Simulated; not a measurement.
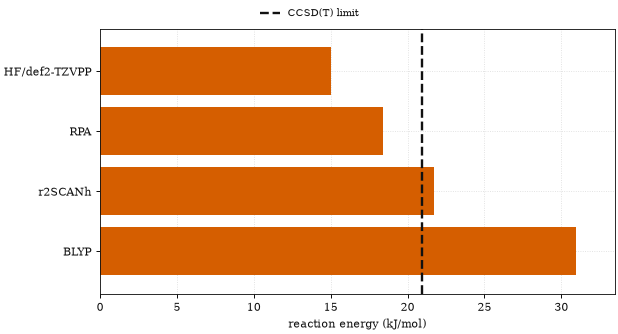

Electronic reaction energy of InHSF₂ ([F][In]([F])[SH]) + H₂ ([H][H]) → InH₂SF ([F][InH][SH]) + HF (F) (SMILES in brackets) at several levels (functionals in def2-TZVPP unless a basis is named), isolated molecules at PBE0-D4 triple-zeta geometries, minima by their frequencies, no zero-point or thermal terms. The line is frozen-core CCSD(T) at the basis limit (MP2 extrapolated from triple and quadruple zeta, plus CCSD(T) less MP2 in a smaller set). RPA holds a correlation term that converges slowly with the basis, so part of the distance to the limit is basis error. Core potentials past Kr. The limit lies 4.9 kJ/mol from CCSD(T)/def2-TZVPP, so the line itself is uncertain by a part of that.

**Which level comes closest to the line (CCSD(T) limit), and which misses most?**

Closest r2SCANh (21.8 kJ/mol), against 20.9 kJ/mol; farthest BLYP (31.0 kJ/mol).

**Give the values.**

| level | kJ/mol | less CCSD(T) limit |
| --- | --- | --- |
| HF/def2-TZVPP | 15.0 | −5.9 |
| RPA | 18.4 | −2.5 |
| r2SCANh | 21.8 | 0.8 |
| BLYP | 31.0 | 10.1 |
| CCSD(T) limit | 20.9 | 0.0 |

Note: outer-core shells are correlated without core-valence functions, which makes the correlated values less sure; spin-orbit coupling is left out, and with In it can shift these values.
